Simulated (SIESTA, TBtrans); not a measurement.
# two Ag(100) faces with their outer planes 2.6 Å apart: electron transport, first of a series

Aim: the trend of the conductance over a series that starts from two Ag(100) faces with their outer planes 2.6 Å apart. The current runs along the third cell vector; the first and last atoms are layers of the leads.

Method: PBEsol, numerical atomic orbitals (DZP), PseudoDojo norm-conserving files converted to PSML; Green functions with half-infinite leads, in the first sound run; inputs show where later runs differ, in SIESTA 5.4.2 and TBtrans 5.4.2.

## Step 1: The structure

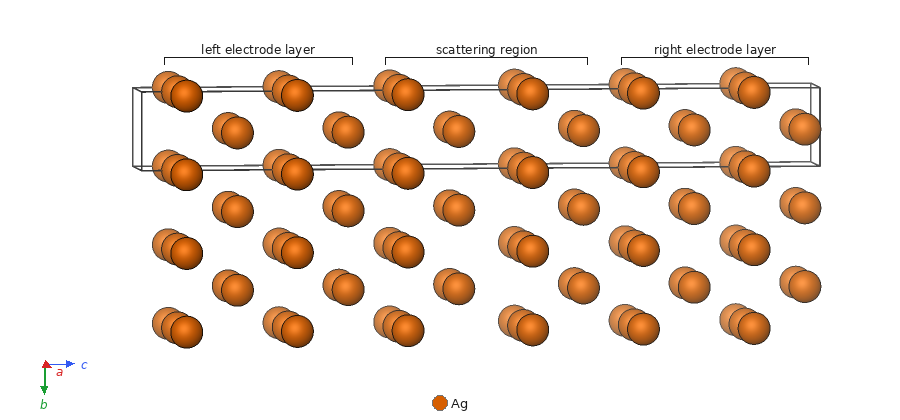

The cell as given, from the side, with the c axis across the page (silver orange). 2×3×1 cells are drawn. Some periodic images of atoms are drawn too.

The cell holds 12 atoms: 12 Ag. Its edges and angles: a = 2.934 Å, b = 2.934 Å, c = 25.425 Å, α = 90.0°, β = 90.0°, γ = 90.0°. Regions: left electrode layer, 4 atoms (4 Ag); scattering region, 4 atoms (4 Ag); right electrode layer, 4 atoms (4 Ag). The structure's axis is c.

Coordinates:

```
Ag
1.0
     2.93449    0.00000    0.00000
     0.00000    2.93449    0.00000
     0.00000    0.00000   25.42500
Ag
12
Direct
  0.00000 0.00000 0.04081
  0.50000 0.50000 0.12242
  0.00000 0.00000 0.20403
  0.50000 0.50000 0.28564
  0.00000 0.00000 0.36726
  0.50000 0.50000 0.44887
  0.00000 0.00000 0.55113
  0.50000 0.50000 0.63274
  0.00000 0.00000 0.71436
  0.50000 0.50000 0.79597
  0.00000 0.00000 0.87758
  0.50000 0.50000 0.95919
```

## Step 2: The electrode

The half-infinite leads enter through self-energies, which come from the Hamiltonian of one bulk principal layer. This run also gives the lead's Fermi level, to which the junction is matched.

ELEC.fdf

```
SystemLabel ELEC
NumberOfAtoms 4
NumberOfSpecies 1
%block ChemicalSpeciesLabel
  1 47 Ag
%endblock ChemicalSpeciesLabel
LatticeConstant 1.0 Ang
%block LatticeVectors
  2.934493 0.000000 0.000000
  0.000000 2.934493 0.000000
  0.000000 0.000000 8.300000
%endblock LatticeVectors
AtomicCoordinatesFormat Ang
%block AtomicCoordinatesAndAtomicSpecies
  0.000000 0.000000 1.037500 1
  1.467247 1.467247 3.112500 1
  0.000000 0.000000 5.187500 1
  1.467247 1.467247 7.262500 1
%endblock AtomicCoordinatesAndAtomicSpecies
XC.Functional GGA
XC.Authors PBEsol
PAO.BasisSize DZP
PAO.EnergyShift 0.01 Ry
PAO.SplitNorm 0.15
Mesh.Cutoff 300 Ry
ElectronicTemperature 300 K
Spin non-polarized
MaxSCFIterations 200
SCF.MustConverge true
SCF.DM.Tolerance 0.0001
SCF.H.Tolerance 0.001 eV
SCF.Mixer.Method Pulay
SCF.Mixer.Weight 0.05
SCF.Mixer.History 10
WriteMullikenPop 1
%block kgrid.MonkhorstPack
  10 0 0 0.0
  0 10 0 0.0
  0 0 12 0.0
%endblock kgrid.MonkhorstPack
Diag.ParallelOverK true
TS.HS.Save true
TS.DE.Save true
```

On the command line:

```console
$ OMP_NUM_THREADS=1 mpirun -n 4 siesta ELEC.fdf > s0.lead.out
```

The program printed:

```text
[set-up: chosen lines alone; mixer, timer, moment and ruler lines and repeats of a warning are left out throughout]
                           *  WELCOME TO SIESTA  *
reinit: Reading from file ELEC.fdf
reinit: System Label: ELEC
Semicore shell(s) with  8 electrons included in the valence for Ag
%block PAO.Basis                 # Define Basis set
# WARNING: This information might be incomplete!
Ag                    5                    # Species label, number of l-shells
 n=4   0   1                         # n, l, Nzeta
   2.481
   1.000
 n=5   0   2                         # n, l, Nzeta
   6.830      5.002
   1.000      1.000
 n=4   1   1                         # n, l, Nzeta
   2.799
   1.000
 n=5   1   1                         # n, l, Nzeta
   6.830
   1.000
 n=4   2   2                         # n, l, Nzeta
   4.369      2.861
   1.000      1.000
%endblock PAO.Basis
siesta: System type = bulk
initatomlists: Number of atoms, orbitals, and projectors:      4    76    72
redata: Spin configuration                          = none
redata: Mesh Cutoff                                 =   300.0000 Ry
redata: Max. number of SCF Iter                     =      200
Total number of electrons:    76.000000
siesta: k-grid: Number of k-points = 660
Attempting to read DM from file... Failed...
InitMesh: MESH = 32 x 32 x 90 = 92160
InitMesh: Mesh cutoff (required, used) =   300.000   324.961 Ry
[...]
iscf     Eharris(eV)        E_KS(eV)     FreeEng(eV)     dDmax    Ef(eV) dHmax(eV)
   scf:    1   -16795.236262   -16836.127446   -16836.131079  1.598924 -0.420207 13.713273
   scf:    2   -16846.043468   -16841.210864   -16841.213827  0.208807 -0.742616 11.800889
   scf:    3   -16861.158538   -16855.224770   -16855.228183  0.978559 -2.144773  0.553003
   scf:    4   -16854.997803   -16855.164141   -16855.167494  0.088707 -2.285559  0.816566
   scf:    5   -16855.277016   -16855.227439   -16855.230850  0.052505 -2.322901  0.405739
   scf:    6   -16855.249670   -16855.244547   -16855.247932  0.036654 -2.300903  0.029486
   scf:    7   -16855.244312   -16855.244555   -16855.247945  0.006183 -2.303239  0.030810
mix: Pulay -- inversion failed, > SVD [rank/size] 4 / 6
   scf:    8   -16855.244700   -16855.244638   -16855.248028  0.001168 -2.300554  0.011294
   scf:    9   -16855.244657   -16855.244648   -16855.248038  0.000490 -2.300613  0.007375
   scf:   10   -16855.244657   -16855.244653   -16855.248042  0.000335 -2.300654  0.004705
   scf:   11   -16855.244657   -16855.244655   -16855.248044  0.000227 -2.300682  0.002897
   scf:   12   -16855.244657   -16855.244657   -16855.248045  0.000477 -2.300741  0.000902
   scf:   13   -16855.244656   -16855.244657   -16855.248045  0.000090 -2.300775  0.000019
SCF Convergence by DM+H criterion
max |DM_out - DM_in|         :     0.0000898763
max |H_out - H_in|      (eV) :     0.0000186169
SCF cycle converged after 13 iterations
[...]
siesta: E_KS(eV) =           -16855.2447
[...]
Max    0.004197    constrained
[...]
siesta: Final energy (eV):
siesta:  Band Struct. =   -2417.808027
siesta:       Kinetic =    5751.968580
siesta:       Hartree =    3961.311935
siesta:         Edftu =       0.000000
siesta:       Eso     =       0.000000
siesta:    Ext. field =       0.000000
siesta:         Exch. =   -2350.867690
siesta:         Corr. =    -150.485159
siesta:     Bulk bias =       0.000000
siesta:   Exch.-corr. =   -2501.352850
siesta:  Ion-electron =  -13990.220649
siesta:       Ion-ion =  -10076.951672
siesta:       Ekinion =       0.000000
siesta: D3 dispersion =       0.000000
siesta:         Total =  -16855.244657
siesta:         Fermi =      -2.300775
[...]
WARNING: BASIS_ENTHALPY and BASIS_HARRIS_ENTHALPY files are deprecated. They will be removed in future releases.
[...]
Mulliken Atomic Populations:
Atom #   charge [q] valence [e]  Species
     1    -0.000000   19.000000  Ag
     2     0.000000   19.000000  Ag
     3    -0.000000   19.000000  Ag
     4     0.000000   19.000000  Ag
--------------------
 Total     0.000000
[...]
Job completed
Job completed
```

Run time: 25 s. Hardware: 4 MPI ranks of Arm Neoverse N1, shared host; peak memory 0.66 GiB.

Numbers from this step:

```yaml
free_energy: -16855.2480 eV
fermi_energy: -2.301 eV
orbitals: 76
largest_coupling_past_the_next_principal_layer: 0 eV
```

SIESTA lists orbital radii in bohr. The longest on the lead's atoms, 6.83 bohr, is 3.61 Å, so two such orbitals overlap up to 7.23 Å; the nearest atoms of layers two apart are 10.58 Å apart. The projectors of the pseudopotentials let the Hamiltonian reach a little farther than the overlap.

A principal layer may touch only the next one. The stored Hamiltonian has no element past the next layer.

## Step 3: The junction at zero bias, case gap 2.6 Å

This step: PBEsol, numerical atomic orbitals (DZP), PseudoDojo norm-conserving files converted to PSML; periodic run of the junction (SIESTA 5.4.2).

The junction runs as a periodic cell, and its Hamiltonian is saved for the transmission.

DEV.fdf

```
SystemLabel DEV
NumberOfAtoms 12
NumberOfSpecies 1
%block ChemicalSpeciesLabel
  1 47 Ag
%endblock ChemicalSpeciesLabel
LatticeConstant 1.0 Ang
%block LatticeVectors
  2.934493 0.000000 0.000000
  0.000000 2.934493 0.000000
  0.000000 0.000000 25.425000
%endblock LatticeVectors
AtomicCoordinatesFormat Ang
%block AtomicCoordinatesAndAtomicSpecies
  0.000000 0.000000 1.037500 1
  1.467247 1.467247 3.112500 1
  0.000000 0.000000 5.187500 1
  1.467247 1.467247 7.262500 1
  0.000000 0.000000 9.337500 1
  1.467247 1.467247 11.412500 1
  0.000000 0.000000 14.012500 1
  1.467247 1.467247 16.087500 1
  0.000000 0.000000 18.162500 1
  1.467247 1.467247 20.237500 1
  0.000000 0.000000 22.312500 1
  1.467247 1.467247 24.387500 1
%endblock AtomicCoordinatesAndAtomicSpecies
XC.Functional GGA
XC.Authors PBEsol
PAO.BasisSize DZP
PAO.EnergyShift 0.01 Ry
PAO.SplitNorm 0.15
Mesh.Cutoff 300 Ry
ElectronicTemperature 300 K
Spin non-polarized
MaxSCFIterations 200
SCF.MustConverge true
SCF.DM.Tolerance 0.0001
SCF.H.Tolerance 0.001 eV
SCF.Mixer.Method Pulay
SCF.Mixer.Weight 0.05
SCF.Mixer.History 10
WriteMullikenPop 1
%block kgrid.MonkhorstPack
  10 0 0 0.0
  0 10 0 0.0
  0 0 2 0.0
%endblock kgrid.MonkhorstPack
%block TS.Elecs
  Left
  Right
%endblock TS.Elecs
%block TS.Elec.Left
  HS ELEC.TSHS
  DM-init bulk
  chemical-potential Left
  semi-inf-direction -A3
  electrode-position 1
  bulk true
  Eta 0.0001 eV
  Out-of-core false
  tbt.Out-of-core false
%endblock TS.Elec.Left
%block TS.Elec.Right
  HS ELEC.TSHS
  DM-init bulk
  chemical-potential Right
  semi-inf-direction +A3
  electrode-position end -1
  bulk true
  Eta 0.0001 eV
  Out-of-core false
  tbt.Out-of-core false
%endblock TS.Elec.Right
%block TS.ChemPots
  Left
  Right
%endblock TS.ChemPots
%block TS.ChemPot.Left
  mu V/2
  contour.eq
    begin
      C-Left
      T-Left
    end
%endblock TS.ChemPot.Left
%block TS.Contour.C-Left
  part circle
  from -110.0 eV + V/2 to -10 kT + V/2
  points 40
  method g-legendre
%endblock TS.Contour.C-Left
%block TS.Contour.T-Left
  part tail
  from prev to inf
  points 10
  method g-fermi
%endblock TS.Contour.T-Left
%block TS.ChemPot.Right
  mu -V/2
  contour.eq
    begin
      C-Right
      T-Right
    end
%endblock TS.ChemPot.Right
%block TS.Contour.C-Right
  part circle
  from -110.0 eV - V/2 to -10 kT - V/2
  points 40
  method g-legendre
%endblock TS.Contour.C-Right
%block TS.Contour.T-Right
  part tail
  from prev to inf
  points 10
  method g-fermi
%endblock TS.Contour.T-Right
TS.Elecs.Neglect.Principal true
TS.Contours.Eq.Pole 2.5 eV
%block TS.Contours.nEq
  neq
%endblock TS.Contours.nEq
%block TS.Contour.nEq.neq
  part line
  from -|V|/2 - 5 kT to |V|/2 + 5 kT
  delta 0.02 eV
  method mid-rule
%endblock TS.Contour.nEq.neq
Diag.ParallelOverK true
SaveElectrostaticPotential true
DM.UseSaveDM true
SolutionMethod diagon
TS.HS.Save true
```

On the command line:

```console
$ OMP_NUM_THREADS=1 mpirun -n 4 siesta DEV.fdf > s0.scf0.out
```

The program printed:

```text
[set-up: chosen lines alone; mixer, timer, moment and ruler lines and repeats of a warning are left out throughout]
                           *  WELCOME TO SIESTA  *
reinit: Reading from file DEV.fdf
reinit: System Label: DEV
Semicore shell(s) with  8 electrons included in the valence for Ag
# WARNING: This information might be incomplete!
siesta: System type = bulk
initatomlists: Number of atoms, orbitals, and projectors:     12   228   216
redata: Spin configuration                          = none
redata: Mesh Cutoff                                 =   300.0000 Ry
redata: Max. number of SCF Iter                     =      200
Total number of electrons:   228.000000
siesta: k-grid: Number of k-points = 116
Attempting to read DM from file... Failed...
InitMesh: MESH = 32 x 32 x 270 = 276480
InitMesh: Mesh cutoff (required, used) =   300.000   311.679 Ry
[...]
iscf     Eharris(eV)        E_KS(eV)     FreeEng(eV)     dDmax    Ef(eV) dHmax(eV)
   scf:    1   -50378.372209   -50505.241421   -50505.255413  1.689255 -0.473242 20.156725
   scf:    2   -50513.769816   -50516.294463   -50516.304230  0.278872 -0.781245 29.766574
   scf:    3   -50530.302751   -50526.590630   -50526.600824  0.079491 -0.887655 12.051464
   scf:    4   -50582.261681   -50558.935512   -50558.941784  0.624055 -1.766700  7.761658
   scf:    5   -50568.119410   -50565.236660   -50565.243420  0.331077 -2.197928  1.227120
   scf:    6   -50565.072299   -50565.237763   -50565.244196  0.055552 -2.280059  1.296435
   scf:    7   -50565.359617   -50565.311756   -50565.318482  0.027835 -2.261924  0.245070
   scf:    8   -50565.305783   -50565.310752   -50565.317514  0.007377 -2.272526  0.535864
   scf:    9   -50565.244138   -50565.282140   -50565.288789  0.009381 -2.302169  1.126855
   scf:   10   -50565.289499   -50565.285877   -50565.292541  0.002628 -2.304328  1.068750
   scf:   11   -50565.310609   -50565.323954   -50565.330833  0.046977 -2.306311  0.457902
   scf:   12   -50565.328422   -50565.328106   -50565.334979  0.003020 -2.318418  0.053978
   scf:   13   -50565.327064   -50565.328153   -50565.335002  0.004005 -2.330560  0.115188
   scf:   14   -50565.328404   -50565.328577   -50565.335436  0.003011 -2.330936  0.059846
   scf:   15   -50565.328551   -50565.328619   -50565.335478  0.000924 -2.330878  0.035913
   scf:   16   -50565.328644   -50565.328640   -50565.335499  0.000153 -2.330981  0.002845
   scf:   17   -50565.328641   -50565.328641   -50565.335499  0.000040 -2.330961  0.000913
SCF Convergence by DM+H criterion
max |DM_out - DM_in|         :     0.0000400512
max |H_out - H_in|      (eV) :     0.0009130283
SCF cycle converged after 17 iterations
[...]
siesta: E_KS(eV) =           -50565.3286
[...]
Max    0.590614    constrained
[...]
siesta: Final energy (eV):
siesta:  Band Struct. =   -7256.948846
siesta:       Kinetic =   17256.534429
siesta:       Hartree =   12495.593348
siesta:         Edftu =       0.000000
siesta:       Eso     =       0.000000
siesta:    Ext. field =       0.000000
siesta:         Exch. =   -7051.903499
siesta:         Corr. =    -451.113539
siesta:     Bulk bias =       0.000000
siesta:   Exch.-corr. =   -7503.017038
siesta:  Ion-electron =  -43199.548431
siesta:       Ion-ion =  -29614.890948
siesta:       Ekinion =       0.000000
siesta: D3 dispersion =       0.000000
siesta:         Total =  -50565.328641
siesta:         Fermi =      -2.330961
siesta: Atomic forces (eV/Ang):
siesta:      1    0.000001    0.000001    0.002242
siesta:      2   -0.000002   -0.000002   -0.005947
siesta:      3    0.000001    0.000001   -0.007853
siesta:      4   -0.000001   -0.000001   -0.000137
siesta:      5    0.000001    0.000001    0.076753
siesta:      6   -0.000001   -0.000001    0.590614
siesta:      7    0.000001    0.000001   -0.590613
siesta:      8   -0.000001   -0.000001   -0.076753
siesta:      9    0.000001    0.000001    0.000137
siesta:     10   -0.000002   -0.000002    0.007854
siesta:     11    0.000001    0.000001    0.005947
siesta:     12   -0.000002   -0.000002   -0.002242
siesta: ----------------------------------------
siesta:    Tot   -0.000003   -0.000003    0.000002
[...]
WARNING: BASIS_ENTHALPY and BASIS_HARRIS_ENTHALPY files are deprecated. They will be removed in future releases.
[...]
Mulliken Atomic Populations:
Atom #   charge [q] valence [e]  Species
     1    -0.000264   19.000264  Ag
     2     0.000065   18.999935  Ag
     3    -0.000147   19.000147  Ag
     4    -0.002404   19.002404  Ag
     5    -0.042921   19.042921  Ag
     6     0.045671   18.954329  Ag
     7     0.045671   18.954329  Ag
     8    -0.042921   19.042921  Ag
     9    -0.002403   19.002403  Ag
    10    -0.000147   19.000147  Ag
    11     0.000065   18.999935  Ag
    12    -0.000264   19.000264  Ag
--------------------
 Total    -0.000000
[...]
Job completed
Job completed
```

Run time: 62 s. Hardware: 4 MPI ranks; peak memory 0.8 GiB.

Numbers from this step:

```yaml
free_energy: -50565.3355 eV
fermi_energy: -2.331 eV
orbitals: 228
lead_step: -0.02054 eV
```

The potential energy less E_F, planar mean oscillates, so the rows of the table below give means over windows of 2.07 Å about each position, cut where the curve ends. Its maxima inside the range that stand out by 2 % of the span (Å: eV): 2.1: -0.280, 4.1: -0.290, 6.2: -0.306, 8.3: -0.306, 10.4: -0.281, 12.7: 2.41, 15.1: -0.281, 17.1: -0.306, 19.2: -0.306, 21.3: -0.290, 23.4: -0.280. Its minima: 1.0: -23.6, 3.1: -23.6, 5.2: -23.7, 7.3: -23.7, 9.3: -23.6, 11.4: -23.6, 14.0: -23.6, 16.1: -23.6, 18.2: -23.7, 20.2: -23.7, 22.3: -23.6, 24.4: -23.6.

Electrostatic, planar mean. Table of potential energy less E_F, planar mean by z; means over each step:

| z (Å) | potential energy less E_F, planar mean (eV) |
| --- | --- |
| 1.03 | -10.0 |
| 3.10 | -10.0 |
| 5.17 | -10.1 |
| 7.24 | -10.1 |
| 9.31 | -10.0 |
| 11.38 | -9.74 |
| 13.45 | -8.31 |
| 15.52 | -10.0 |
| 17.59 | -10.0 |
| 19.66 | -10.0 |
| 21.73 | -10.0 |
| 23.80 | -10.0 |

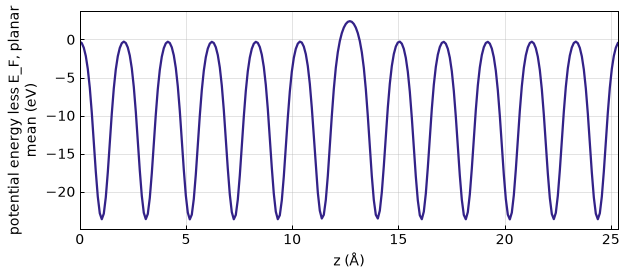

Potential energy less E_F, planar mean against z.

This run is periodic; the leads' self-energies come in only at the next step. Counted from each run's Fermi level, the end layer's on-site energies lie 0.021 eV from those of the bulk electrode, a small step on average.

[end of part 1 of 4]

[Logs are printed without paths, hosts, clocks, repeated set-up lines and the standing remarks that a program may print on its own settings, such as how far it seeks lower states.]

[Hosts, paths, dates, database ids (printed as entryN), source tags and the programs' standing remarks are cut or masked in the printed files.]

[The hand estimate by Mott's formula is printed only where it lies within 25 % of the full integral.]
